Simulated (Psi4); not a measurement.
**C7H14 (methylcyclohexane) at BHLYP/def2-TZVP (density fitting)**

What is the vertical ionisation energy of C7H14 (methylcyclohexane) at BHLYP/def2-TZVP (density fitting)? 

The calculation is run with Psi4 1.11.

1 further run of the same task is left out (it didn't finish). Runs told in other sessions of the task aren't counted.

### Step 1. Starting point

The species is C7H14 (21 atoms), meant as a singlet with charge 0. SMILES: `CC1CCCCC1`. The shape is that of a PBE0-D4/def2-TZVP optimisation. This is one conformer, not always the lowest.

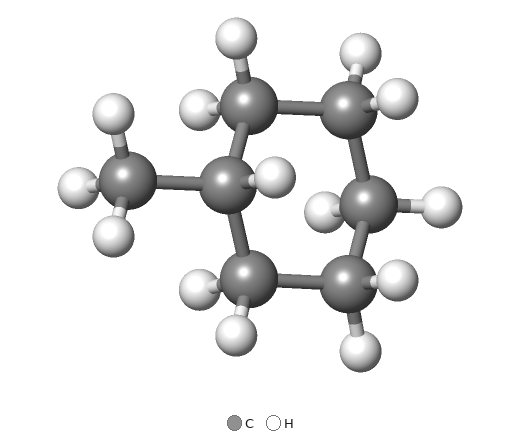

Viewed from a chosen angle; carbon grey, hydrogen white.

### Step 2. Energy and gradient at BHLYP/def2-TZVP (density fitting)

c7h14.xyz reads:

```xyz
21
C7H14
C      2.402080     0.025690     0.355040
C      0.992880     0.143360    -0.198070
C      0.306150    -1.216260    -0.275200
C     -1.115940    -1.112600    -0.807470
C     -1.945650    -0.137610     0.015840
C     -1.274020     1.226150     0.092860
C      0.148660     1.113610     0.621710
H      3.013250    -0.649190    -0.250300
H      2.384430    -0.368600     1.376160
H      2.901930     0.997670     0.383670
H      1.056000     0.541580    -1.221430
H      0.286050    -1.655650     0.731610
H      0.897640    -1.896420    -0.897230
H     -1.086290    -0.769120    -1.849330
H     -1.588480    -2.099430    -0.819870
H     -2.066800    -0.536610     1.031030
H     -2.951710    -0.043980    -0.404030
H     -1.251360     1.673030    -0.909200
H     -1.859110     1.904300     0.721410
H      0.122650     0.761750     1.662210
H      0.627630     2.098310     0.640590
```

calc.py reads:

```python
import psi4

psi4.set_memory('2200 MB')
psi4.set_num_threads(1)
psi4.core.set_output_file('psi4.out', False)

with open('c7h14.xyz') as f:
    atoms = ''.join(f.readlines()[2:])
m = psi4.geometry('0 1\n' + atoms + 'symmetry c1\nno_reorient\nno_com')

psi4.set_options({
    'puream': True,
    'e_convergence': 1e-09,
    'd_convergence': 1e-08,
    'scf_type': 'df',
    'dft_radial_points': 99,
    'dft_spherical_points': 590,
})

E, wfn = psi4.gradient('bhhlyp/def2-TZVP', molecule=m, return_wfn=True)
psi4.oeprop(wfn, 'DIPOLE', 'QUADRUPOLE', 'WIBERG_LOWDIN_INDICES')
print('gradient / Eh bohr^-1')
print(E.np.round(6))
print(f'energy = {wfn.energy():.10f} Eh')
```

Command:

```
$ python calc.py
```

psi4.out (excerpt; [...] marks lines left out):

```text
[...]
  Running in c1 symmetry.
[...]
  Nuclear repulsion =  330.166103620303716
[...]
  Multiplicity = 1
[...]
  Nalpha       = 28
  Nbeta        = 28
[...]
    Number of basis functions: 301
[...]
   @DF-RKS iter   1:  -274.52036560250781    3.61153e-01   3.48329e-03 DIIS/ADIIS
[...]
   @DF-RKS iter  11:  -275.10766524481562   -1.71667e-11   5.13455e-09 DIIS
[...]
    Orbital Energies [Eh]
    ---------------------
    Doubly Occupied:
       1A    -10.572604     2A    -10.566747     3A    -10.566560
       4A    -10.566184     5A    -10.565196     6A    -10.565176
       7A    -10.561323     8A     -0.952043     9A     -0.872483
      10A     -0.845628    11A     -0.771800    12A     -0.697941
      13A     -0.670738    14A     -0.632337    15A     -0.545294
      16A     -0.516360    17A     -0.506976    18A     -0.503836
      19A     -0.477586    20A     -0.446250    21A     -0.438717
      22A     -0.427551    23A     -0.409088    24A     -0.397730
      25A     -0.387564    26A     -0.370600    27A     -0.352649
      28A     -0.348599
[...]
  @DF-RKS Final Energy:  -275.10766524481562
   => Energetics <=
    Nuclear Repulsion Energy =            330.1661036203037156
    One-Electron Energy =               -1023.2924013223505426
    Two-Electron Energy =                 440.5230255120245033
    DFT Exchange-Correlation Energy =     -22.5043930547933364
    Empirical Dispersion Energy =           0.0000000000000000
    VV10 Nonlocal Energy =                  0.0000000000000000
    Total Energy =                       -275.1076652448156779
[...]
  -Total Gradient:
     Atom            X                  Y                   Z
    ------   -----------------  -----------------  -----------------
       1       -0.004438318356     0.000379196976    -0.001753663559
       2       -0.000475110666    -0.001566287598     0.003981854783
       3       -0.002487086364     0.004653016166    -0.001454930682
       4        0.001880695542     0.002790195923     0.004208882306
       5        0.004712154319     0.001188124228    -0.002255450871
       6        0.002389452100    -0.004645228038     0.001350468504
       7       -0.001995348780    -0.002739246943    -0.004298429885
       8        0.002975823890    -0.003460359089    -0.003013076250
       9       -0.000321251845    -0.001985158242     0.005097998304
      10        0.002408597224     0.004901550587     0.000205980904
      11       -0.000020481722     0.002072382310    -0.005387416223
      12       -0.000024375361    -0.001980270308     0.005304860067
[...]
 Multipole Moments:
 ------------------------------------------------------------------------------------
     Multipole            Electronic (a.u.)      Nuclear  (a.u.)        Total (a.u.)
 ------------------------------------------------------------------------------------
 L = 1.  Multiply by 2.5417464519 to convert [e a0] to [Debye]
 Dipole X            :          4.5578117           -4.5905416           -0.0327299
 Dipole Y            :         -0.3890560            0.4000172            0.0109612
 Dipole Z            :          1.8109978           -1.8452231           -0.0342252
 Magnitude           :                                                    0.0486082
 L = 2.  Multiply by 1.3450342976 to convert [e a0^2] to [Debye ang]
 Quadrupole XX       :       -494.3791897          458.7446254          -35.6345643
 Quadrupole XY       :          2.5564966           -2.4693328            0.0871637
[...]
```

Standard output:

```text
gradient / Eh bohr^-1
[[-4.438e-03  3.790e-04 -1.754e-03]
 [-4.750e-04 -1.566e-03  3.982e-03]
 [-2.487e-03  4.653e-03 -1.455e-03]
 [ 1.881e-03  2.790e-03  4.209e-03]
 [ 4.712e-03  1.188e-03 -2.255e-03]
 [ 2.389e-03 -4.645e-03  1.350e-03]
 [-1.995e-03 -2.739e-03 -4.298e-03]
 [ 2.976e-03 -3.460e-03 -3.013e-03]
 [-3.210e-04 -1.985e-03  5.098e-03]
 [ 2.409e-03  4.902e-03  2.060e-04]
 [-2.000e-05  2.072e-03 -5.387e-03]
 [-2.400e-05 -1.980e-03  5.305e-03]
 [ 3.200e-03 -3.451e-03 -3.087e-03]
 [ 2.510e-04  1.913e-03 -5.277e-03]
 [-2.392e-03 -5.022e-03 -1.270e-04]
 [-4.090e-04 -2.034e-03  5.211e-03]
 [-5.139e-03  4.560e-04 -2.087e-03]
 [ 2.350e-04  2.148e-03 -5.189e-03]
 [-2.970e-03  3.497e-03  3.154e-03]
 [-1.600e-05 -2.089e-03  5.259e-03]
 [ 2.632e-03  4.973e-03  1.570e-04]]
energy = -275.1076652448 Eh
```

Wall time 3.3 min (1 thread of AMD EPYC 7B13 (Zen 3), shared host); peak memory 1.8 GiB.

### Step 3. The doublet cation: a single-point energy at UBHLYP/def2-TZVP (density fitting)

input.json reads:

```json
{
 "schema_name": "qcschema_input",
 "schema_version": 1,
 "molecule": {
  "schema_name": "qcschema_molecule",
  "schema_version": 2,
  "symbols": ["C", "C", "C", "C", "C", "C", "C", "H", "H", "H", "H", "H", "H", "H", "H", "H", "H", "H", "H", "H", "H"],
  "geometry": [4.53927333, 0.04854706, 0.67092836, 1.87627127, 0.27091114, -0.37429805, 0.57853965, -2.2983983, -0.52005263, -2.10882097, -2.10250929, -1.52589715, -3.67674563, -0.26004521, 0.02993326, -2.40754888, 2.31708769, 0.17547997, 0.28092669, 2.10441791, 1.17486163, 5.69421725, -1.2267913, -0.47299845, 4.50591966, -0.69655305, 2.6005655, 5.48385293, 1.88532306, 0.72503122, 1.99555079, 1.02343787, -2.30816818, 0.54055616, -3.12872506, 1.38254253, 1.69629376, -3.58371442, -1.69551897, -2.05279059, -1.45342616, -3.49472721, -3.00179215, -3.96734772, -1.54932976, -3.90568595, -1.01404594, 1.94836433, -5.5779235, -0.08311015, -0.76350605, -2.36472768, 3.1615685, -1.71813899, -3.51320874, 3.59860546, 1.36326732, 0.23177491, 1.43949888, 3.14112166, 1.18604881, 3.96523122, 1.21053966],
  "molecular_charge": 1,
  "molecular_multiplicity": 2,
  "fix_symmetry": "c1",
  "fix_com": true,
  "fix_orientation": true
 },
 "driver": "energy",
 "model": {
  "method": "bhhlyp",
  "basis": "def2-TZVP"
 },
 "keywords": {
  "reference": "uks",
  "puream": true,
  "e_convergence": 1e-09,
  "d_convergence": 1e-08,
  "scf_type": "df",
  "dft_radial_points": 99,
  "dft_spherical_points": 590,
  "maxiter": 100
 }
}
```

Command:

```
$ psi4 --qcschema input.json -n 1 --memory 2200MB
```

stdout (excerpt; [...] marks lines left out):

```text
[...]
  Running in c1 symmetry.
[...]
  Nuclear repulsion =  330.166103793948253
[...]
  Multiplicity = 2
[...]
  Nalpha       = 28
  Nbeta        = 27
[...]
    Number of basis functions: 301
[...]
   @DF-UKS iter   1:  -274.28297261105263    5.98546e-01   2.97698e-03 ADIIS/DIIS
[...]
   @DF-UKS iter  27:  -274.72280644825884   -6.07088e-11   9.67354e-09 DIIS
[...]
   @S^2 Observed:                7.558051514E-01
[...]
    Orbital Energies [Eh]
    ---------------------
    Alpha Occupied:
       1A    -10.795773     2A    -10.785044     3A    -10.785020
       4A    -10.781063     5A    -10.781055     6A    -10.773154
       7A    -10.764937     8A     -1.168501     9A     -1.083907
      10A     -1.061771    11A     -0.977634    12A     -0.905577
      13A     -0.877291    14A     -0.833451    15A     -0.754423
      16A     -0.719507    17A     -0.710317    18A     -0.709745
      19A     -0.682763    20A     -0.647764    21A     -0.647515
      22A     -0.633562    23A     -0.614129    24A     -0.597199
      25A     -0.584262    26A     -0.576175    27A     -0.565649
      28A     -0.554995
    Alpha Virtual:
[...]
  @DF-UKS Final Energy:  -274.72280644825884
   => Energetics <=
    Nuclear Repulsion Energy =            330.1661037939482526
    One-Electron Energy =               -1011.8463313933231120
    Two-Electron Energy =                 429.2749520657027915
    DFT Exchange-Correlation Energy =     -22.3175309145868574
    Empirical Dispersion Energy =           0.0000000000000000
    VV10 Nonlocal Energy =                  0.0000000000000000
    Total Energy =                       -274.7228064482588934
  UHF NO Occupations:
  HONO-2 :   26  A 1.9991857
  HONO-1 :   27  A 1.9990944
[...]
 Multipole Moments:
 ------------------------------------------------------------------------------------
     Multipole            Electronic (a.u.)      Nuclear  (a.u.)        Total (a.u.)
 ------------------------------------------------------------------------------------
 L = 1.  Multiply by 2.5417464519 to convert [e a0] to [Debye]
 Dipole X            :          4.3962532           -4.5905416           -0.1942883
 Dipole Y            :         -0.3829289            0.4000172            0.0170883
 Dipole Z            :          1.7669865           -1.8452230           -0.0782366
 Magnitude           :                                                    0.2101450
[...]
```

The result, in JSON:

```text
{
 "driver": "energy",
 "model": {
  "method": "bhhlyp",
  "basis": "def2-TZVP"
 },
 "success": true,
 "return_result": -274.72280644825884,
 "properties": {
  "calcinfo_nbasis": 301,
  "calcinfo_nmo": 301,
  "calcinfo_nalpha": 28,
  "calcinfo_nbeta": 27,
  "calcinfo_natom": 21,
  "nuclear_repulsion_energy": 330.16610379394825,
  "return_energy": -274.72280644825884,
  "scf_one_electron_energy": -1011.8463313933231,
  "scf_two_electron_energy": 429.2749520657028,
  "scf_xc_energy": -22.317530914586857,
  "scf_dipole_moment": [-0.19428834537684292, 0.017088296605507924, -0.07823657307560583],
  "scf_total_energy": -274.72280644825884,
  "scf_iterations": 27
 }
}
```

Run time: 11 min. Hardware: 1 thread of AMD EPYC 7B13 (Zen 3), shared host; peak memory 1.8 GiB.

### Step 4. Summary of results

Level: BHLYP/def2-TZVP (density fitting).

```
                                          quantity          value
                       singlet C7H14: total energy  -275.10767 Eh
                      singlet C7H14: dipole moment         0.12 D
                        singlet C7H14: HOMO energy       -9.49 eV
                        singlet C7H14: LUMO energy        1.81 eV
                      singlet C7H14: HOMO–LUMO gap       11.29 eV
           singlet C7H14: largest force on an atom     0.297 eV/Å
                      doublet cation: total energy  -274.72281 Eh
doublet cation: HOMO energy (highest over α and β)      -14.92 eV
 doublet cation: LUMO energy (lowest over α and β)      -11.36 eV
                              doublet cation: ⟨S²⟩          0.756
vertical ionisation energy (to the doublet cation)      10.473 eV
```

What this shows: Removing an electron at fixed nuclei costs 10.47 eV (1010 kJ/mol). The largest force (singlet C7H14) is 0.30 eV/Å: the shape isn't a stationary point for this species at this level. −ε(HOMO) before ionisation, 9.49 eV, is 0.99 eV below this ionisation energy. With no_com the log's rotational constants are taken about the origin, not the centre of mass, so they aren't the molecule's.
